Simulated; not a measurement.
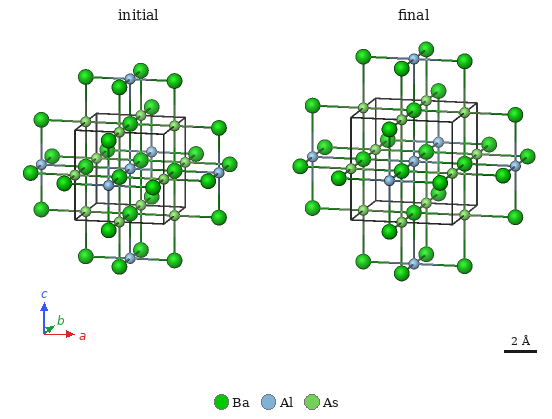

The structure of crystalline Ba₃AlAs₃ (a generated structure, set up in Pm-3m) (coarse preliminary run) before (left) and after (right) a relaxation, at one scale.

The picture is a ball-and-stick view of the cell of the calculation, seen slightly off an axis.

The calculation used an electronic-structure code, DFT PBE, scalar-relativistic, plane waves, PAW. (plane-wave cutoff 420 eV; k-point mesh 4 × 4 × 4; occupations gaussian; smearing width 0.1 eV; no spin polarisation; cell and atoms relaxed; force threshold 0.04 eV/Å; at most 70 steps)

### Summarise the run.

The atoms keep their places relative to the cell (all moves are under 0.005 Å). The drawn cell changes as follows: a = b = c 5.860 → 6.692 Å (+14.2 %); the volume changes by +49.0 %. Near-neighbour distances that change, for instance: Al–Ba 2.930 → 3.346 Å, As–Ba 2.930 → 3.346 Å. The space group stays Pm-3m (No. 221). Over 4 accepted moves (6 points after the start) the energy falls by 530 meV per atom. All forces vanish by symmetry, so only the cell relaxes. The pressure goes from 16.06 to 0.10 GPa. The SCF was repeated twice at an unchanged geometry on a basis and grid sized afresh for the cell, which shifted the energy by 9.4 meV per atom at most. Cost: 53 s on 1 thread of Arm Neoverse V2 (shared host), peak memory 0.54 GiB.
